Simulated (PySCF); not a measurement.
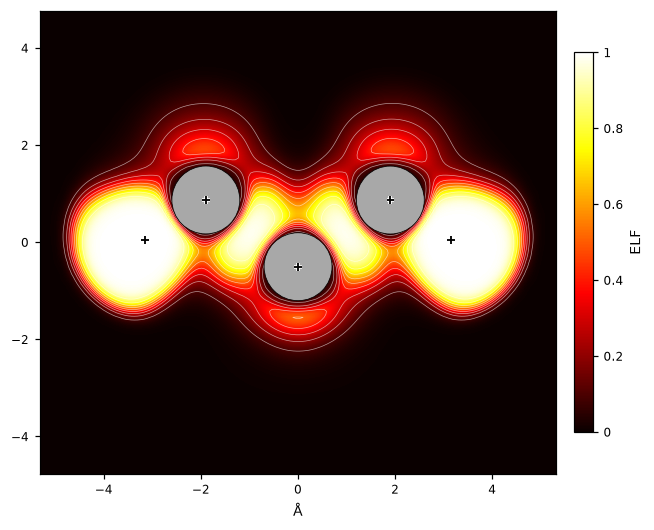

The ELF on a plane through atoms (crosses mark nuclei in the plane; grey discs cover the cores).

The calculation used PySCF 2.14.0, PBE0/def2-SVPD, SCF density, gas phase.

Candidates:
A. CH12Si4 (SMILES C[Si]([SiH3])([SiH3])[SiH3])
B. C4H8ClFGe

Which system is this?

Candidate A: CH12Si4 on the plane of atoms Si4, Si2 and Si5, which holds Si and H. Si–Si (2.34 Å): the ELF peaks at about 1 between the atoms: localised, covalent bonding. Si–H (1.50 Å): the ELF climbs to about 1 towards the hydrogen, as it does in any bond to H.

Of two timed runs behind this (TDDFT PBE0/def2-SVPD; inputs of 15 to 17 atoms), the shorter took 2.5 min of wall time and the longer 10 min, on one thread of Intel Xeon at 2.5 GHz. The hosts were shared with other jobs.
